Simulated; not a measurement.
# Electrostatic potential of 1T-HgBr₂ under 1T-TiS₂

1T-HgBr₂ under 1T-TiS₂ between vacuum on both sides (LDA, 18 × 18 k-points in the plane). The curve is the electrostatic potential energy of an electron, averaged over planes parallel to the surface; zero is the valence edge.

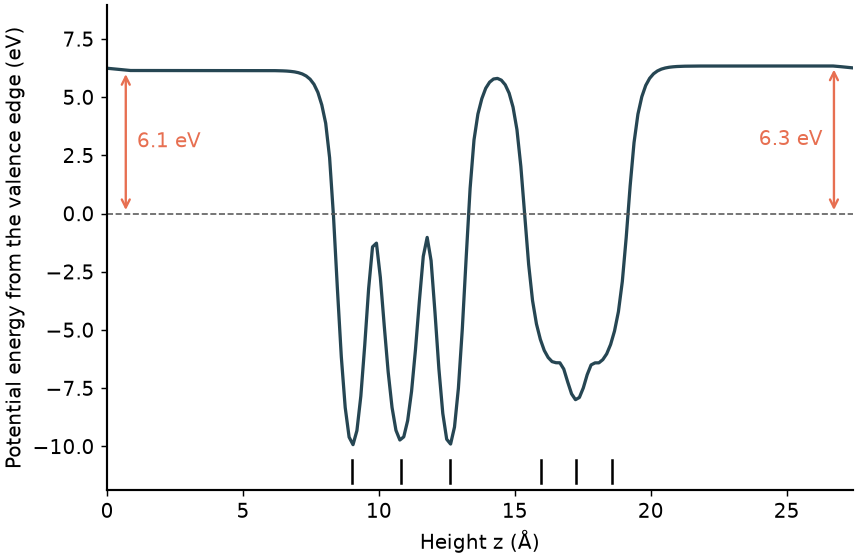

Away from the layers the potential is flat, and its height above the valence edge is the ionisation energy: 6.3 eV on the upper face and 6.1 eV on the lower one. The difference of 0.2 eV is the step that the slab's dipole makes between its two sides. The ticks at the foot mark the six atomic layers, 9.6 Å from the first to the last. Near the atoms the curve depends on how their cores are smoothed; only its flat parts count here. LDA puts the valence edge too high as a rule, so measured ionisation energies tend to be larger. Both sheets share one cell in the plane, so at least one of them is strained.

Unless a measurement is named, the values are calculated.

The run (SCF, bands and DOS, LDA, TiHgS2Br2, 6 atoms, k-mesh 18×18×1, cutoff 420 eV) took 25 s on 4 threads of Arm Neoverse V2, shared host.
